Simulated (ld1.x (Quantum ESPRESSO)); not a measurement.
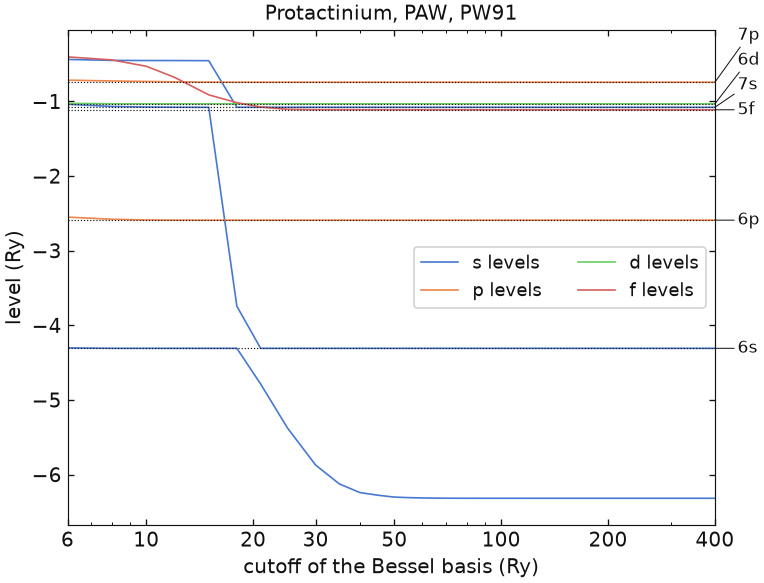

Fig. 1: The pseudo-atom Hamiltonian at the reference potential is diagonalised in spherical Bessel functions (20 bohr box) up to the cutoff. Curves: the lowest levels of each channel that holds a bound state. Dotted lines: the all-electron valence levels.

- Ghost states: ghost state below the valence levels: s at -86.0 eV. A ghost is a state of the pseudo-atom that lies below a valence level of its channel, or is bound in a channel without one, and matches no all-electron valence level; bound levels above the valence ones can be real empty states. In Ry: s -6.32.
- Onset of the ghost: the lowest s curve lies clearly below the lowest valence level of its channel from about 21 Ry on and ends at -6.32 Ry.
- All-electron valence levels: 6s: -4.3 Ry; 7s: -1.08 Ry; 6p: -2.59 Ry; 7p: -0.74 Ry; 6d: -1.03 Ry; 5f: -1.11 Ry.

**Pa: pseudopotential generation (part 1 of 2)**

System: protactinium (Pa, Z = 91), core [Xe] 4f14 5d10, reference valence 5f2 6s2 6p6 6d1 7s0 7p0 (an ion of charge +2), valence charge 13.
Method: PAW potential, PW91, scalar-relativistic, made with ld1.x (Quantum ESPRESSO) 7.5.

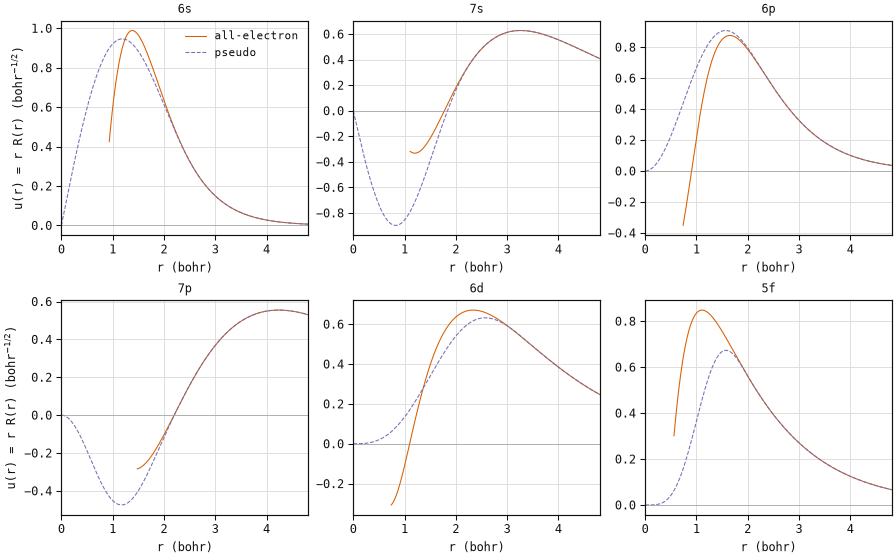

Fig. 2: Partial waves u(r) = r R(r), all-electron (solid) and pseudo (dashed). The innermost oscillations of some all-electron curves aren't drawn. Reference configuration 5f2 6s2 6p6 6d1 7s0 7p0.

- Matching radii: 6s at 2.85 bohr; 7s at 2.85 bohr; 6p at 2.65 bohr; 7p at 2.65 bohr; 6d at 3.70 bohr; 5f at 2.15 bohr. The curves merge smoothly, so the plot gives these only roughly.
- Nodes of the pseudo-waves: 6s has no node; 7s has a node at about 1.8 bohr; 6p has no node; 7p has a node at about 2.2 bohr; 6d has no node; 5f has no node. A node in 7s and 7p is allowed, since a lower shell of the same l is also in the valence.
- Cutoffs needed: 30 Ry (loose) and 40 Ry (tight), as the cutoffs, on a coarse ladder, from which the occupation-weighted sum of valence levels, in a spherical-Bessel basis at the reference potential, stays within 10 and 1 mRy of its value at 400 Ry. The potential isn't sound: its ghost test gives ghost state below the valence levels: s at -86.0 eV.

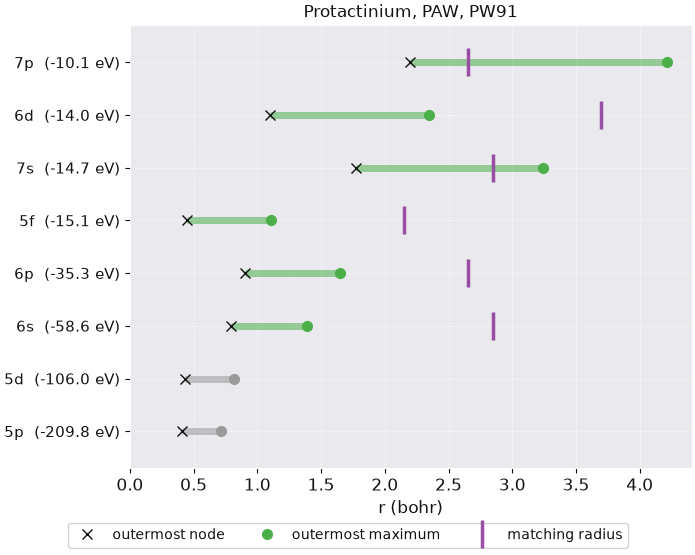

Fig. 3: Outer shells of the all-electron reference atom: each bar runs from the outermost node (or the nucleus) to the outermost maximum of u(r); the tick is the radius chosen for the pseudo-wave. Shells without a tick have no pseudo-wave of their own. Levels, nodes and maxima are from ld1.x, scalar-relativistic.

- Radii against the shells: 6s: 2.85 bohr, outside the maximum; 6p: 2.65 bohr, outside the maximum; 5f: 2.15 bohr, outside the maximum; 7s: 2.85 bohr, between node and maximum; 6d: 3.70 bohr, outside the maximum; 7p: 2.65 bohr, between node and maximum.

Input and output of the run follow.

### Input file
```
 &input
   title='Pa', zed=91., rel=1, dft='PW91', iswitch=3,
   config='[Rn] 5f2 6d1 7s0 7p0',
   nld=4, rlderiv=4.00, eminld=-6.0, emaxld=5.0, deld=0.02
 /
 &inputp
   pseudotype=3, lpaw=.true., tm=.true., lloc=-1, rcloc=1.65,
   nlcc=.true., new_core_ps=.true., rcore=2.10,
   which_augfun='BESSEL', rmatch_augfun=1.85,
   file_pseudopw='Pa.UPF', file_wfcaegen='ae.wfc', file_wfcncgen='nc.wfc', file_beta='beta', file_chi='chi', file_wfcusgen='us.wfc'
 /
8
6S  1  0   2.00   0.00  2.10  2.85  0.0
7S  2  0   0.00   0.00  2.10  2.85  0.0
6P  2  1   6.00   0.00  2.35  2.65  0.0
7P  3  1   0.00   0.00  2.35  2.65  0.0
6D  3  2   1.00   0.00  2.65  3.70  0.0
6D  3  2   0.00   1.75  2.65  3.70  0.0
5F  4  3   2.00   0.00  1.80  2.15  0.0
5F  4  3   0.00  -0.50  1.80  2.15  0.0
 &test
   configts(1)='5f2 6s2 6p6 6d1 7s0 7p0'
 /
```

### Input of the test run
```
 &input
   title='Pa', zed=91., rel=1, dft='PW91', iswitch=2,
   config='[Rn] 5f2 6d1 7s0 7p0'
 /
 &test
   file_pseudo='Pa.UPF', nconf=8,
   configts(1)='5f2 6s2 6p6 6d1 7s0 7p0',
   configts(2)='5f2 6s2 6p6 6d1 7s2 7p0',
   configts(3)='5f2 6s2 6p6 6d1 7s1 7p0',
   configts(4)='5f2 6s2 6p6 6d0 7s0 7p0',
   configts(5)='5f1 6s2 6p6 6d2 7s2 7p0',
   configts(6)='5f2 6s2 6p6 6d2 7s0 7p0',
   configts(7)='5f3 6s2 6p6 6d1 7s0 7p0',
   configts(8)='5f2 6s2 6p6 6d1 7s0 7p2'
 /
```

Command:
```bash
ld1.x < Pa.in > Pa.out
```

### The program's output
```
     Program LD1 v.7.5
     --------------------------- All-electron run ----------------------------

     Pa
     scalar relativistic calculation

     atomic number is 91.00
     dft =PW91   lsd =0 sic =0 latt =0  beta=0.20 tr2=1.0E-14
     Exchange-correlation= PW91
                           (   1   4   2   2   0   0   0)
     mesh =1291 r(mesh) = 100.90107 a.u. xmin = -7.00 dx = 0.01250
     1 Ry =  13.60569312 eV, c = 137.03599908

     n l     nl                  e(Ry)          e(Ha)          e(eV)
     1 0     1S 1( 2.00)     -8310.9159     -4155.4579   -113075.7709
     2 0     2S 1( 2.00)     -1548.1816      -774.0908    -21064.0833
     2 1     2P 1( 6.00)     -1290.3160      -645.1580    -17555.6434
     3 0     3S 1( 2.00)      -390.0693      -195.0346     -5307.1629
     3 1     3P 1( 6.00)      -318.3245      -159.1622     -4331.0252
     4 0     4S 1( 2.00)       -99.3481       -49.6741     -1351.6999
     4 1     4P 1( 6.00)       -75.9147       -37.9574     -1032.8725
     3 2     3D 1(10.00)      -255.2344      -127.6172     -3472.6406
     5 0     5S 1( 2.00)       -22.6085       -11.3043      -307.6047
     5 1     5P 1( 6.00)       -15.4222        -7.7111      -209.8298
     4 2     4D 1(10.00)       -52.0368       -26.0184      -707.9961
     6 0     6S 1( 2.00)        -4.3086        -2.1543       -58.6213
     5 2     5D 1(10.00)        -7.7912        -3.8956      -106.0040
     4 3     4F 1(14.00)       -26.5959       -13.2980      -361.8557
     6 1     6P 1( 6.00)        -2.5914        -1.2957       -35.2584
     5 3     5F 1( 2.00)        -1.1125        -0.5562       -15.1360
     6 2     6D 1( 1.00)        -1.0323        -0.5162       -14.0457
     7 0     7S 1( 0.00)        -1.0789        -0.5395       -14.6797
     7 1     7P 1( 0.00)        -0.7431        -0.3715       -10.1098

     final scf error:  5.9E-15 reached in  28 iterations

     Etot =  -54414.919687 Ry,  -27207.459844 Ha, -740352.698578 eV

     Ekin =   63790.177711 Ry,   31895.088856 Ha,  867909.582200 eV
     Encl = -137484.572706 Ry,  -68742.286353 Ha,-1870572.905387 eV
     Eh   =   20208.637077 Ry,   10104.318539 Ha,  274952.514507 eV
     Exc  =    -929.161770 Ry,    -464.580885 Ha,  -12641.889899 eV

     normalization and overlap integrals

     s(1S/1S) =  1.000000  <r> =   0.0139  <r2> =    0.0003  r(max) =   0.0082
     s(2S/2S) =  1.000000  <r> =   0.0582  <r2> =    0.0040  r(max) =   0.0492
     s(2P/2P) =  1.000000  <r> =   0.0541  <r2> =    0.0036  r(max) =   0.0419
     s(3S/3S) =  1.000000  <r> =   0.1502  <r2> =    0.0258  r(max) =   0.1390
     s(3P/3P) =  1.000000  <r> =   0.1543  <r2> =    0.0276  r(max) =   0.1407
     s(4S/4S) =  1.000000  <r> =   0.3258  <r2> =    0.1197  r(max) =   0.3093
     s(4P/4P) =  1.000000  <r> =   0.3506  <r2> =    0.1395  r(max) =   0.3293
     s(3D/3D) =  1.000000  <r> =   0.1403  <r2> =    0.0230  r(max) =   0.1152
     s(5S/5S) =  1.000000  <r> =   0.6817  <r2> =    0.5192  r(max) =   0.6467
     s(5P/5P) =  1.000000  <r> =   0.7679  <r2> =    0.6616  r(max) =   0.7147
     s(4D/4D) =  1.000000  <r> =   0.3642  <r2> =    0.1526  r(max) =   0.3334
     s(6S/6S) =  1.000000  <r> =   1.5077  <r2> =    2.5371  r(max) =   1.3863
     s(5D/5D) =  1.000000  <r> =   0.9067  <r2> =    0.9338  r(max) =   0.8201
     s(4F/4F) =  1.000000  <r> =   0.3622  <r2> =    0.1539  r(max) =   0.2906
     s(6P/6P) =  1.000000  <r> =   1.8483  <r2> =    3.8328  r(max) =   1.6514
     s(5F/5F) =  1.000000  <r> =   1.5394  <r2> =    2.9323  r(max) =   1.1070
     s(6D/6D) =  1.000000  <r> =   2.8078  <r2> =    9.0252  r(max) =   2.3435
     s(7S/7S) =  1.000000  <r> =   3.6104  <r2> =   14.5154  r(max) =   3.2435
     s(7P/7P) =  1.000000  <r> =   4.5870  <r2> =   23.3071  r(max) =   4.2171

     ------------------------ End of All-electron run ------------------------

     --------------------- Generating PAW atomic setup --------------------

      Generating local potential from pseudized AE potential:
      Matching radius rcloc =   1.6500

      Local pseudo, rcloc= 1.631 Estimated cut-off energy=     9.10 Ry

      Computing core charge for nlcc:

       r > 2.12 : true rho core
      Core charge pseudized with two Bessel functions
      Integrated core pseudo-charge :   2.28
      Wfc-us  6S rcutus= 2.827  Estimated cut-off energy=     7.31 Ry
      Wfc-us  7S rcutus= 2.827  Estimated cut-off energy=    14.93 Ry
      Wfc-us  6P rcutus= 2.623  Estimated cut-off energy=    12.30 Ry
      Wfc-us  7P rcutus= 2.623  Estimated cut-off energy=    22.18 Ry
      Wfc-us  6D rcutus= 3.722  Estimated cut-off energy=     8.55 Ry
      Wfc-us  6D rcutus= 3.722  Estimated cut-off energy=     9.39 Ry
      Wfc-us  5F rcutus= 2.147  Estimated cut-off energy=    34.50 Ry
      Wfc-us  5F rcutus= 2.147  Estimated cut-off energy=    44.03 Ry

     Required augmentation: BESSEL   radius:    1.850000
     Suggested rho cutoff for augmentation:  44.15 Ry

     Estimated PAW energy = -998.693591 Ryd

     The PAW screened D coefficients
     7.84417     9.58238     0.00000     0.00000     0.00000     0.00000
     0.00000     0.00000
     9.58238     9.57677     0.00000     0.00000     0.00000     0.00000
     0.00000     0.00000
     0.00000     0.00000     3.38405     2.34151     0.00000     0.00000
     0.00000     0.00000
     0.00000     0.00000     2.34151     1.43619     0.00000     0.00000
     0.00000     0.00000
     0.00000     0.00000     0.00000     0.00000     0.10931    -0.08999
     0.00000     0.00000
     0.00000     0.00000     0.00000     0.00000    -0.08999     0.30294
     0.00000     0.00000
     0.00000     0.00000     0.00000     0.00000     0.00000     0.00000
    -1.04316    -0.55845
     0.00000     0.00000     0.00000     0.00000     0.00000     0.00000
    -0.55845    -0.30034

     The PAW descreened D coefficients (US)
     4.92643     1.14969     0.00000     0.00000     0.00000     0.00000
     0.00000     0.00000
     1.14969     0.18430     0.00000     0.00000     0.00000     0.00000
     0.00000     0.00000
     0.00000     0.00000     0.69296    -0.53922     0.00000     0.00000
     0.00000     0.00000
     0.00000     0.00000    -0.53922    -0.70882     0.00000     0.00000
     0.00000     0.00000
     0.00000     0.00000     0.00000     0.00000     2.37451     3.43994
     0.00000     0.00000
     0.00000     0.00000     0.00000     0.00000     3.43994     1.64338
     0.00000     0.00000
     0.00000     0.00000     0.00000     0.00000     0.00000     0.00000
     5.74765     3.59821
     0.00000     0.00000     0.00000     0.00000     0.00000     0.00000
     3.59821     2.25603

     ------------------- End of pseudopotential generation -------------------

     --------------------------- All-electron run ----------------------------

     Pa
     scalar relativistic calculation

     atomic number is 91.00
     dft = SLA  PW   GGX  GGC   lsd =0 sic =0 latt =0  beta=0.20 tr2=1.0E-14
     Exchange-correlation=  SLA  PW   GGX  GGC
                           (   1   4   2   2   0   0   0)
     mesh =1291 r(mesh) = 100.90107 a.u. xmin = -7.00 dx = 0.01250
     1 Ry =  13.60569312 eV, c = 137.03599908

     n l     nl                  e(Ry)          e(Ha)          e(eV)
     1 0     1S 1( 2.00)     -8310.9159     -4155.4579   -113075.7709
     2 0     2S 1( 2.00)     -1548.1816      -774.0908    -21064.0833
     2 1     2P 1( 6.00)     -1290.3160      -645.1580    -17555.6434
     3 0     3S 1( 2.00)      -390.0693      -195.0346     -5307.1629
     3 1     3P 1( 6.00)      -318.3245      -159.1622     -4331.0252
     4 0     4S 1( 2.00)       -99.3481       -49.6741     -1351.6999
     4 1     4P 1( 6.00)       -75.9147       -37.9574     -1032.8725
     3 2     3D 1(10.00)      -255.2344      -127.6172     -3472.6406
     5 0     5S 1( 2.00)       -22.6085       -11.3043      -307.6047
     5 1     5P 1( 6.00)       -15.4222        -7.7111      -209.8298
     4 2     4D 1(10.00)       -52.0368       -26.0184      -707.9961
     6 0     6S 1( 2.00)        -4.3086        -2.1543       -58.6213
     5 2     5D 1(10.00)        -7.7912        -3.8956      -106.0040
     4 3     4F 1(14.00)       -26.5959       -13.2980      -361.8557
     6 1     6P 1( 6.00)        -2.5914        -1.2957       -35.2584
     5 3     5F 1( 2.00)        -1.1125        -0.5562       -15.1360
     6 2     6D 1( 1.00)        -1.0323        -0.5162       -14.0457
     7 0     7S 1( 0.00)        -1.0789        -0.5395       -14.6797
     7 1     7P 1( 0.00)        -0.7431        -0.3715       -10.1098

     final scf error:  5.9E-15 reached in  28 iterations

     Etot =  -54414.919687 Ry,  -27207.459844 Ha, -740352.698578 eV

     Ekin =   63790.177711 Ry,   31895.088856 Ha,  867909.582200 eV
     Encl = -137484.572706 Ry,  -68742.286353 Ha,-1870572.905387 eV
     Eh   =   20208.637077 Ry,   10104.318539 Ha,  274952.514507 eV
     Exc  =    -929.161770 Ry,    -464.580885 Ha,  -12641.889899 eV

     normalization and overlap integrals

     s(1S/1S) =  1.000000  <r> =   0.0139  <r2> =    0.0003  r(max) =   0.0082
     s(2S/2S) =  1.000000  <r> =   0.0582  <r2> =    0.0040  r(max) =   0.0492
     s(2P/2P) =  1.000000  <r> =   0.0541  <r2> =    0.0036  r(max) =   0.0419
     s(3S/3S) =  1.000000  <r> =   0.1502  <r2> =    0.0258  r(max) =   0.1390
     s(3P/3P) =  1.000000  <r> =   0.1543  <r2> =    0.0276  r(max) =   0.1407
     s(4S/4S) =  1.000000  <r> =   0.3258  <r2> =    0.1197  r(max) =   0.3093
     s(4P/4P) =  1.000000  <r> =   0.3506  <r2> =    0.1395  r(max) =   0.3293
     s(3D/3D) =  1.000000  <r> =   0.1403  <r2> =    0.0230  r(max) =   0.1152
     s(5S/5S) =  1.000000  <r> =   0.6817  <r2> =    0.5192  r(max) =   0.6467
     s(5P/5P) =  1.000000  <r> =   0.7679  <r2> =    0.6616  r(max) =   0.7147
     s(4D/4D) =  1.000000  <r> =   0.3642  <r2> =    0.1526  r(max) =   0.3334
     s(6S/6S) =  1.000000  <r> =   1.5077  <r2> =    2.5371  r(max) =   1.3863
     s(5D/5D) =  1.000000  <r> =   0.9067  <r2> =    0.9338  r(max) =   0.8201
     s(4F/4F) =  1.000000  <r> =   0.3622  <r2> =    0.1539  r(max) =   0.2906
     s(6P/6P) =  1.000000  <r> =   1.8483  <r2> =    3.8328  r(max) =   1.6514
     s(5F/5F) =  1.000000  <r> =   1.5394  <r2> =    2.9323  r(max) =   1.1070
     s(6D/6D) =  1.000000  <r> =   2.8078  <r2> =    9.0252  r(max) =   2.3435
     s(7S/7S) =  1.000000  <r> =   3.6104  <r2> =   14.5154  r(max) =   3.2435
     s(7P/7P) =  1.000000  <r> =   4.5870  <r2> =   23.3071  r(max) =   4.2171

     ------------------------ End of All-electron run ------------------------

     Computing logarithmic derivative in   3.98649
     Message from routine run_pseudo:
     Warning: convergence not achieved
     Computing logarithmic derivative in   3.98649
     Computing the partial wave expansion
     R is outside the sphere for l=    0 j= 0.00
     R is outside the sphere for l=    0 j= 0.00
     R is outside the sphere for l=    1 j= 0.00
     R is outside the sphere for l=    1 j= 0.00
     R is outside the sphere for l=    2 j= 0.00
     R is outside the sphere for l=    2 j= 0.00
     R is outside the sphere for l=    3 j= 0.00
     R is outside the sphere for l=    3 j= 0.00

     ---------------------- Testing the pseudopotential ----------------------

     Pa
     scalar relativistic calculation

     atomic number is 91.00   valence charge is 13.00
     dft = SLA  PW   GGX  GGC   lsd =0 sic =0 latt =0  beta=0.20 tr2=1.0E-14
     mesh =1291 r(mesh) = 100.90107 xmin = -7.00 dx = 0.01250

     n l     nl             e AE (Ry)        e PS (Ry)    De AE-PS (Ry)
     4 3     5F   1( 2.00)       -1.11247       -1.11247        0.00000
     1 0     6S   1( 2.00)       -4.30858       -4.30858       -0.00000
     2 1     6P   1( 6.00)       -2.59145       -2.59145        0.00000
     3 2     6D   1( 1.00)       -1.03234       -1.03234        0.00000
     2 0     7S   1( 0.00)       -1.07894       -1.07894        0.00000
     3 1     7P   1( 0.00)       -0.74306       -0.74306       -0.00000

     eps = 1.2E-11  iter =201

     Etot =  -54414.919687 Ry,  -27207.459844 Ha, -740352.698578 eV
     Etotps =  -998.693591 Ry,    -499.346796 Ha,  -13587.918528 eV

     Ekin =     176.084526 Ry,      88.042263 Ha,    2395.752018 eV
     Encl =    -305.906776 Ry,    -152.953388 Ha,   -4162.073715 eV
     Ehrt =      60.290427 Ry,      30.145214 Ha,     820.293053 eV
     Ecxc =    -929.161769 Ry,    -464.580884 Ha,  -12641.889885 eV
     (Ecc =      -2.032931 Ry,      -1.016465 Ha,     -27.659433 eV)

     ---------------------- End of pseudopotential test ----------------------
```

### Output of the test run (extracts)
```
     ---------------------- Testing the pseudopotential ----------------------

     Pa
     scalar relativistic calculation

     atomic number is 91.00   valence charge is 13.00
     dft =SLA  PW   GGX  GGC   lsd =0 sic =0 latt =0  beta=0.20 tr2=1.0E-14
     mesh =1291 r(mesh) = 100.90107 xmin = -7.00 dx = 0.01250

     n l     nl             e AE (Ry)        e PS (Ry)    De AE-PS (Ry)
     4 3     5F   1( 2.00)       -1.11247       -1.11247        0.00000
     1 0     6S   1( 2.00)       -4.30858       -4.30858       -0.00000
     2 1     6P   1( 6.00)       -2.59145       -2.59145        0.00000
     3 2     6D   1( 1.00)       -1.03234       -1.03234        0.00000
     2 0     7S   1( 0.00)       -1.07894       -1.07894        0.00000
     3 1     7P   1( 0.00)       -0.74306       -0.74306       -0.00000

     eps = 2.1E-11  iter =201

     Etot =  -54414.919687 Ry,  -27207.459844 Ha, -740352.698580 eV
     Etotps =  -998.693591 Ry,    -499.346796 Ha,  -13587.918528 eV

     Ekin =     176.084526 Ry,      88.042263 Ha,    2395.752018 eV
     Encl =    -305.906776 Ry,    -152.953388 Ha,   -4162.073715 eV
     Ehrt =      60.290427 Ry,      30.145214 Ha,     820.293053 eV
     Ecxc =    -929.161769 Ry,    -464.580884 Ha,  -12641.889885 eV
     (Ecc =      -2.032931 Ry,      -1.016465 Ha,     -27.659433 eV)

     ---------------------- End of pseudopotential test ----------------------
```

(Continued in part 2.) Outcome of the run: generated, with a ghost state.

The run behind this took 8.7 s on one thread (processor not recorded).
